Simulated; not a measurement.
Geometry relaxation of Bi₂H (part 1 of 3)

System: Bi₂H (slab, 3 atoms in the cell).
Method: DFT PBE+D3(BJ), scalar-relativistic, plane waves, PAW, spin-polarised.

The input holds or restrains some coordinates. Forces given for the steps count only the free coordinates. Figures and captions count atoms from 1; the log counts them from 0 in places.

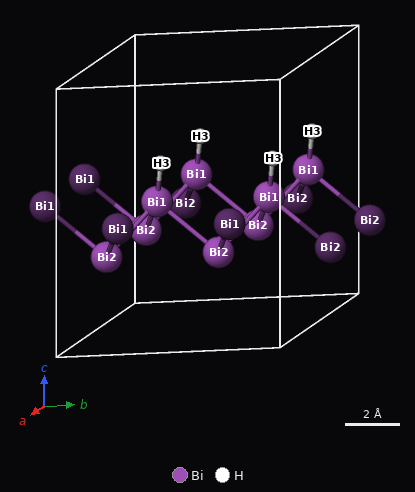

The structure as given in the input (ball-and-stick view of the 2 × 2 repeat of the cell, with the vacuum cut short, seen slightly off an axis; neighbours outside the cell are drawn fainter; atoms are numbered from 1 in the order of the input). An atom can appear more than once, as a periodic image.

The input
```yaml
crystal:
  lattice:
    - [4.279019353, 0.0, 0.0]
    - [-2.1395096765, 3.705739463, 0.0]
    - [0.0, 0.0, 17.2471505494]
  atoms:
    - { symbol: Bi, position: [0.3333333333, 0.6666666667, 0.3332231914] }
    - { symbol: Bi, position: [0.6666666667, 0.3333333333, 0.2319223682] }
    - { symbol: H, position: [0.5555555556, 0.7777777778, 0.432161955], spin: 1.0 }
basis:
  ecutwfc: 420
kpoints:
  mp_grid: { grid: [6, 6, 1] }
hamiltonian:
  xc: pbe
  dispersion: d3bj
scf:
  occupations: { method: gaussian, width: 0.05 }
output:
  forces: true
  eigenvalues: true
  populations: true
  write_density: true
  write_potential: true
  elf: true
  volumetric_format: npy
magnetization:
  spin_polarized: true
relax:
  adjacent_minimum: "off"
  f_tol: 0.025
  max_steps: 16
  constraints: [{ sites: [0, 1] }, { sites: [2], fix: xy }]
efield:
  axis: 3
  dipole_correction: true
  ramp_width: 0.04
```

Run on 1 thread of Intel Xeon (Granite Rapids), 128 GiB of memory available, shared host.

Launch command:
```bash
dft run input.yaml --threads 1 --pin off --max-ram 3072MiB --backend cpu --events-out ev --progress --plain --runs-dir out
```

What the program printed
```
Engine: dft, x86_64-unknown-linux-gnu
Pseudopotentials: kind: paw
Pseudopotential: Bi, paw, valence charge 15, recommended cutoff 420 eV (normal), Bi.paw
Pseudopotential: H, paw, valence charge 1, recommended cutoff 420 eV (normal), H.paw
Functional definition: PBE
  parameter kappa = 0.804
  parameter beta = 0.06672455060314922
  exchange = pbe_x(kappa = kappa, mu = beta*pi^2/3)
  correlation = pbe_c(beta = beta)
Crystal: 3 atoms, lattice volume = 273.487 Å³
Basis set: ecut = 420 eV, 5343 PW (Γ), exchange–correlation on 60×60×240 points (8 copies of the dense FFT grid, shifted against one another)
Bands: 20, of which v1, the nominal top of the filled ones, is band 16 counted from 1 (15 counted from 0)
Symmetry: 2 space group operations
k-points: 13 of 36 (time reversal used)
Non-local potential: Bi, projectors of the file, l = 0: 2, l = 1: 2, l = 2: 2, l = 3: 2
Non-local potential: H, projectors of the file, l = 0: 2, l = 1: 1
PAW form: soft (Blöchl's): semilocal exchange-correlation on the pseudo side does not see the compensation charge
PAW one-centre angular grid: Bi, 590 points (default); XC on 64 Gauss nodes
PAW one-centre angular grid: H, 110 points (default); XC on 64 Gauss nodes
Initial density: superposition of atomic densities (neutral atoms: chi_scale 0, normalization atom)
Starting moments: Σ|m| = 1 μB on 1 of 3 sites
Initial wavefunctions: pseudopotential atomic-orbital guess
Functional: x = pbe(κ = 0.804, μ = 0.2195149727645171), c = pbe(β = 0.06672455060314922)
iter 1 solved again at ethr=1.80e-3 eV; its pass at ethr=3.10e-3 eV (dr2=5.57e-1 eV) is discarded
SCF iter   1: F=—  HF=-24807.312912 eV  |F-HF|=—  |Δ(HF+E_count)|=         —  Δρ=1.13e-2 (↑5.09e-3 ↓1.13e-2)  dr2=5.63e-1  dr2_m=9.29e-2  M=0.556 μB ∫|m|=0.690 μB  β_m=0.30  ethr=1.80e-3  p=-0.000 e·Å  D=-1.71e-6 V/Å  ΔV_dip=0.00 eV  dr2_dipole=3.13e-2  V_vac-E_F(+/−)=4.56/4.56 eV  ⟨swp⟩=1.0  Hψ=3854  notcnv=0
efield: sawtooth ramp at fractional position 0.8120 (placed from the atoms, in the widest stretch of the axis that holds none; the zero of the levels goes with the place), width 0.0400; the density the first Hamiltonian is built on has a dipole p = -0.000 e·Å; the dipole correction subtracts the counter field D = -1.71e-6 V/Å, which shifts the + side's vacuum level by +0.00 eV against the − side's; the planar-averaged density in the ramp window peaks in size at 2.1e-6 e/Å³
preconditioner: auto → LDOS  [metal: Δε(μ)=0.038 eV  Ē_g=7.129 eV  σ=0.050 eV  W_gap=0.41  n_scr=40 (ndim 8)  ℏωp=6.7 eV  f_vac=0.620  D(μ)=2.59/eV (n_scr^D=6)]
spin=Collinear: LDOS preconditioning applied to the charge; magnetization (m = ρ↑ − ρ↓) channel mixes plain (no charge-response kernel on spin).
SCF iter   2: F=—  HF=-24807.602575 eV  |F-HF|=—  |Δ(HF+E_count)|=   2.90e-1  Δρ=1.12e-2 (↑3.60e-3 ↓1.12e-2)  dr2=6.57e-1  dr2_m=7.75e-2  M=0.489 μB ∫|m|=0.590 μB  β_m=0.30  ethr=1.80e-3  p=0.002 e·Å  D=1.60e-3 V/Å  ΔV_dip=-0.03 eV  dr2_dipole=9.16e-2  V_vac-E_F(+/−)=4.57/4.60 eV  ⟨swp⟩=2.2  Hψ=663  notcnv=0  κ⁻¹=1.0e0(r=1)
SCF iter   3: F=—  HF=-24807.803443 eV  |F-HF|=—  |Δ(HF+E_count)|=   2.01e-1  Δρ=1.10e-2 (↑4.14e-3 ↓1.10e-2)  dr2=8.34e-1  dr2_m=4.83e-2  M=0.352 μB ∫|m|=0.455 μB  β_m=0.30  ethr=1.80e-3  p=0.002 e·Å  D=1.14e-3 V/Å  ΔV_dip=-0.02 eV  dr2_dipole=1.18e-1  V_vac-E_F(+/−)=4.63/4.65 eV  ⟨swp⟩=1.5  Hψ=766  notcnv=0  defer=3  κ⁻¹=8.6e-2(r=2)
SCF iter   4: F=—  HF=-24807.842622 eV  |F-HF|=—  |Δ(HF+E_count)|=   3.92e-2  Δρ=9.07e-3 (↑2.65e-3 ↓9.07e-3)  dr2=8.04e-1  dr2_m=3.38e-2  M=0.286 μB ∫|m|=0.378 μB  β_m=0.30  ethr=1.80e-3  p=0.008 e·Å  D=5.46e-3 V/Å  ΔV_dip=-0.09 eV  dr2_dipole=1.79e-1  V_vac-E_F(+/−)=4.31/4.41 eV  ⟨swp⟩=2.0  Hψ=688  notcnv=0  defer=6  κ⁻¹=1.0e-2(r=3)
SCF iter   5: F=—  HF=-24807.899027 eV  |F-HF|=—  |Δ(HF+E_count)|=   5.64e-2  Δρ=8.50e-3 (↑3.63e-3 ↓8.50e-3)  dr2=9.41e-1  dr2_m=1.98e-2  M=0.269 μB ∫|m|=0.342 μB  β_m=0.30  ethr=1.80e-3  p=0.011 e·Å  D=7.15e-3 V/Å  ΔV_dip=-0.12 eV  dr2_dipole=2.11e-1  V_vac-E_F(+/−)=4.19/4.31 eV  ⟨swp⟩=1.9  Hψ=557  notcnv=0  defer=6  κ⁻¹=5.1e-3(r=4)
SCF iter   6: F=—  HF=-24807.926032 eV  |F-HF|=—  |Δ(HF+E_count)|=   2.70e-2  Δρ=7.61e-3 (↑3.83e-3 ↓7.61e-3)  dr2=8.98e-1  dr2_m=1.11e-2  M=0.226 μB ∫|m|=0.290 μB  β_m=0.30  ethr=1.80e-3  p=0.009 e·Å  D=5.97e-3 V/Å  ΔV_dip=-0.10 eV  dr2_dipole=2.08e-1  V_vac-E_F(+/−)=4.27/4.37 eV  ⟨swp⟩=1.1  Hψ=582  notcnv=0  defer=7  κ⁻¹=4.1e-4(r=5)
SCF iter   7: F=—  HF=-24807.893349 eV  |F-HF|=—  |Δ(HF+E_count)|=   3.27e-2  Δρ=6.25e-3 (↑3.39e-3 ↓6.25e-3)  dr2=5.62e-1  dr2_m=6.60e-3  M=0.173 μB ∫|m|=0.233 μB  β_m=0.30  ethr=1.80e-3  p=-0.009 e·Å  D=-5.83e-3 V/Å  ΔV_dip=0.10 eV  dr2_dipole=1.25e-1  V_vac-E_F(+/−)=4.56/4.46 eV  ⟨swp⟩=2.0  Hψ=659  notcnv=0  defer=8  κ⁻¹=1.9e-4(r=6)
SCF iter   8: F=—  HF=-24807.860200 eV  |F-HF|=—  |Δ(HF+E_count)|=   3.31e-2  Δρ=5.06e-3 (↑2.80e-3 ↓5.06e-3)  dr2=3.77e-1  dr2_m=4.39e-3  M=0.147 μB ∫|m|=0.199 μB  β_m=0.30  ethr=1.80e-3  p=-0.019 e·Å  D=-1.29e-2 V/Å  ΔV_dip=0.22 eV  dr2_dipole=8.51e-2  V_vac-E_F(+/−)=4.59/4.37 eV  ⟨swp⟩=1.0  Hψ=563  notcnv=0  defer=8  κ⁻¹=1.8e-4(r=7)
SCF iter   9: F=—  HF=-24807.794453 eV  |F-HF|=—  |Δ(HF+E_count)|=   6.57e-2  Δρ=1.78e-3 (↑1.13e-3 ↓1.78e-3)  dr2=1.01e-2  dr2_m=3.28e-3  M=0.134 μB ∫|m|=0.177 μB  β_m=0.30  ethr=1.22e-3  p=-0.062 e·Å  D=-4.12e-2 V/Å  ΔV_dip=0.71 eV  dr2_dipole=2.32e-4  V_vac-E_F(+/−)=4.68/3.97 eV  ⟨swp⟩=2.7  Hψ=736  notcnv=0  defer=8  κ⁻¹=3.5e-5(r=8)
SCF iter  10: F=—  HF=-24807.803910 eV  |F-HF|=—  |Δ(HF+E_count)|=   9.46e-3  Δρ=1.51e-3 (↑6.65e-4 ↓1.51e-3)  dr2=7.15e-3  dr2_m=2.39e-3  M=0.120 μB ∫|m|=0.158 μB  β_m=0.30  ethr=3.26e-5  p=-0.059 e·Å  D=-3.90e-2 V/Å  ΔV_dip=0.67 eV  dr2_dipole=1.33e-3  V_vac-E_F(+/−)=4.60/3.92 eV  ⟨swp⟩=3.0  Hψ=1224  notcnv=0  defer=8  κ⁻¹=2.2e-5(r=8)
SCF iter  11: F=—  HF=-24807.805235 eV  |F-HF|=—  |Δ(HF+E_count)|=   1.33e-3  Δρ=8.99e-4 (↑8.99e-4 ↓7.45e-4)  dr2=7.02e-4  dr2_m=1.61e-3  M=0.113 μB ∫|m|=0.146 μB  β_m=0.30  ethr=2.31e-5  p=-0.066 e·Å  D=-4.35e-2 V/Å  ΔV_dip=0.75 eV  dr2_dipole=7.42e-5  V_vac-E_F(+/−)=4.61/3.86 eV  ⟨swp⟩=2.0  Hψ=712  notcnv=0  defer=8  κ⁻¹=2.7e-5(r=8)
SCF iter  12: F=—  HF=-24807.806812 eV  |F-HF|=—  |Δ(HF+E_count)|=   1.58e-3  Δρ=7.14e-4 (↑6.20e-4 ↓7.14e-4)  dr2=1.14e-4  dr2_m=1.10e-3  M=0.110 μB ∫|m|=0.138 μB  β_m=0.30  ethr=2.26e-6  p=-0.064 e·Å  D=-4.23e-2 V/Å  ΔV_dip=0.73 eV  dr2_dipole=2.41e-5  V_vac-E_F(+/−)=4.59/3.86 eV  ⟨swp⟩=2.0  Hψ=711  notcnv=0  defer=8  κ⁻¹=1.3e-5(r=8)
SCF iter  13: F=—  HF=-24807.807722 eV  |F-HF|=—  |Δ(HF+E_count)|=   9.10e-4  Δρ=5.44e-4 (↑5.39e-4 ↓5.44e-4)  dr2=1.05e-5  dr2_m=7.34e-4  M=0.108 μB ∫|m|=0.132 μB  β_m=0.30  ethr=3.67e-7  p=-0.065 e·Å  D=-4.30e-2 V/Å  ΔV_dip=0.74 eV  dr2_dipole=2.92e-7  V_vac-E_F(+/−)=4.61/3.87 eV  ⟨swp⟩=2.0  Hψ=652  notcnv=0  defer=8  κ⁻¹=1.0e-5(r=8)
SCF iter  14: F=—  HF=-24807.808327 eV  |F-HF|=—  |Δ(HF+E_count)|=   6.04e-4  Δρ=4.54e-4 (↑4.36e-4 ↓4.54e-4)  dr2=8.42e-6  dr2_m=4.97e-4  M=0.106 μB ∫|m|=0.126 μB  β_m=1.20  ethr=3.39e-8  p=-0.065 e·Å  D=-4.31e-2 V/Å  ΔV_dip=0.74 eV  dr2_dipole=2.15e-6  V_vac-E_F(+/−)=4.61/3.87 eV  ⟨swp⟩=18.4  Hψ=6031  notcnv=0
Mixer restart at iter 14: flushing history
spin-set hold released at iteration 14 (site moments contracting): the magnetisation degrees of freedom join the quasi-Newton model from the next iteration; the mixer history was flushed
SCF iter  15: F=—  HF=-24807.809419 eV  |F-HF|=—  |Δ(HF+E_count)|=   1.09e-3  Δρ=1.87e-4 (↑1.30e-4 ↓1.87e-4)  dr2=4.99e-5  dr2_m=6.10e-5  M=0.092 μB ∫|m|=0.103 μB  β_m=0.38  ethr=2.72e-8  p=-0.065 e·Å  D=-4.32e-2 V/Å  ΔV_dip=0.74 eV  dr2_dipole=1.16e-5  V_vac-E_F(+/−)=4.62/3.88 eV  ⟨swp⟩=21.7  Hψ=6749  notcnv=0
density mixer auto → msr1: a metal under ldos (density of states about μ 0.75 of a free-electron gas's, 40 screened modes)
SCF iter  16: F=—  HF=-24807.809656 eV  |F-HF|=—  |Δ(HF+E_count)|=   2.37e-4  Δρ=8.06e-5 (↑4.87e-5 ↓8.06e-5)  dr2=3.77e-5  dr2_m=8.32e-6  M=0.079 μB ∫|m|=0.087 μB  β_m=0.69  ethr=2.72e-8  p=-0.066 e·Å  D=-4.34e-2 V/Å  ΔV_dip=0.75 eV  dr2_dipole=9.99e-6  V_vac-E_F(+/−)=4.63/3.88 eV  ⟨swp⟩=3.0  Hψ=1006  notcnv=0
SCF iter  17: F=—  HF=-24807.809772 eV  |F-HF|=—  |Δ(HF+E_count)|=   1.16e-4  Δρ=3.38e-5 (↑3.38e-5 ↓2.72e-5)  dr2=7.61e-6  dr2_m=1.69e-6  M=0.062 μB ∫|m|=0.066 μB  β_m=0.74  ethr=2.72e-8  p=-0.066 e·Å  D=-4.39e-2 V/Å  ΔV_dip=0.76 eV  dr2_dipole=1.43e-6  V_vac-E_F(+/−)=4.63/3.88 eV  ⟨swp⟩=12.4  Hψ=4954  notcnv=0
SCF iter  18: F=—  HF=-24807.809784 eV  |F-HF|=—  |Δ(HF+E_count)|=   1.17e-5  Δρ=1.81e-5 (↑1.81e-5 ↓1.80e-5)  dr2=1.30e-6  dr2_m=6.84e-7  M=0.055 μB ∫|m|=0.059 μB  β_m=0.82  ethr=2.45e-8  p=-0.067 e·Å  D=-4.40e-2 V/Å  ΔV_dip=0.76 eV  dr2_dipole=2.41e-7  V_vac-E_F(+/−)=4.64/3.88 eV  ⟨swp⟩=14.1  Hψ=4720  notcnv=0
SCF iter  19: F=—  HF=-24807.809790 eV  |F-HF|=—  |Δ(HF+E_count)|=   6.19e-6  Δρ=1.15e-5 (↑1.07e-5 ↓1.15e-5)  dr2=7.82e-8  dr2_m=3.01e-7  M=0.050 μB ∫|m|=0.054 μB  β_m=0.86  ethr=4.20e-9  p=-0.067 e·Å  D=-4.41e-2 V/Å  ΔV_dip=0.76 eV  dr2_dipole=6.28e-9  V_vac-E_F(+/−)=4.64/3.88 eV  ⟨swp⟩=13.8  Hψ=4644  notcnv=0
SCF iter  20: F=—  HF=-24807.809793 eV  |F-HF|=—  |Δ(HF+E_count)|=   3.05e-6  Δρ=8.61e-6 (↑8.61e-6 ↓7.69e-6)  dr2=7.30e-8  dr2_m=1.62e-7  M=0.046 μB ∫|m|=0.049 μB  β_m=0.93  ethr=2.52e-10  p=-0.067 e·Å  D=-4.41e-2 V/Å  ΔV_dip=0.76 eV  dr2_dipole=1.96e-8  V_vac-E_F(+/−)=4.64/3.88 eV  ⟨swp⟩=13.1  Hψ=4534  notcnv=0
SCF iter  21: F=—  HF=-24807.809794 eV  |F-HF|=—  |Δ(HF+E_count)|=   8.72e-7  Δρ=7.60e-6 (↑7.60e-6 ↓6.65e-6)  dr2=4.94e-8  dr2_m=1.23e-7  M=0.045 μB ∫|m|=0.048 μB  β_m=0.97  ethr=2.35e-10  p=-0.067 e·Å  D=-4.41e-2 V/Å  ΔV_dip=0.76 eV  dr2_dipole=1.02e-8  V_vac-E_F(+/−)=4.64/3.88 eV  ⟨swp⟩=11.8  Hψ=3956  notcnv=0
SCF iter  22: F=—  HF=-24807.809796 eV  |F-HF|=—  |Δ(HF+E_count)|=   2.37e-6  Δρ=4.57e-6 (↑4.57e-6 ↓3.88e-6)  dr2=4.85e-8  dr2_m=4.14e-8  M=0.039 μB ∫|m|=0.042 μB  β_m=0.98  ethr=1.59e-10  p=-0.067 e·Å  D=-4.41e-2 V/Å  ΔV_dip=0.76 eV  dr2_dipole=1.04e-8  V_vac-E_F(+/−)=4.64/3.88 eV  ⟨swp⟩=13.6  Hψ=4635  notcnv=0
SCF iter  23: F=—  HF=-24807.809798 eV  |F-HF|=—  |Δ(HF+E_count)|=   1.10e-6  Δρ=2.74e-6 (↑2.74e-6 ↓2.50e-6)  dr2=5.25e-9  dr2_m=1.66e-8  M=0.034 μB ∫|m|=0.037 μB  β_m=0.92  ethr=1.56e-10  p=-0.067 e·Å  D=-4.41e-2 V/Å  ΔV_dip=0.76 eV  dr2_dipole=3.11e-10  V_vac-E_F(+/−)=4.64/3.88 eV  ⟨swp⟩=13.1  Hψ=4494  notcnv=0
SCF iter  24: F=-24807.809798 eV  HF=-24807.809798 eV  |F-HF|=4.11e-9  |Δ(HF+E_count)|=   7.20e-7  Δρ=1.44e-6 (↑1.44e-6 ↓1.21e-6)  dr2=4.48e-9  dr2_m=3.88e-9  M=0.029 μB ∫|m|=0.031 μB  ethr=1.69e-11  p=-0.067 e·Å  D=-4.41e-2 V/Å  ΔV_dip=0.76 eV  dr2_dipole=3.89e-10  V_vac-E_F(+/−)=4.64/3.88 eV  ⟨swp⟩=13.4  Hψ=4636  notcnv=0
SCF 1 converged in 24 iterations: F = -24807.809798 eV  dr2 = 4.48e-9
  greatest PAW one-centre occupation: 0.987 electrons in one spin orbital (limit 2), on the Bi atom at site 1 (counted from 0), in its partial waves of l = 2
relax step   1: F+E_penalty+E_count = -24807.80979823 eV  Δ(F+E_penalty+E_count) = +0.000e0 eV  max|allowed force component| = 9.143e-2 eV/Å  Δτ_max = 0.0000 Å  (24 SCF iters, dr2 threshold 1.56e-5 eV, accepted)
Initial density: handed on by an earlier stage of this run
Starting moments: Σ|m| = 1 μB on 1 of 3 sites; this step starts from the density that it was given
Initial wavefunctions: those handed on with the density
iter 1 solved again at ethr=4.92e-6 eV; its pass at ethr=3.10e-3 eV (dr2=1.53e-3 eV) is discarded
```

Time and hardware: the PBE+D3(BJ) relaxation behind this (3 atoms in its input) needed 87 s (wall time) on one thread of Intel Xeon 6975P-C (Granite Rapids). The machine was shared, and the program was a development build.
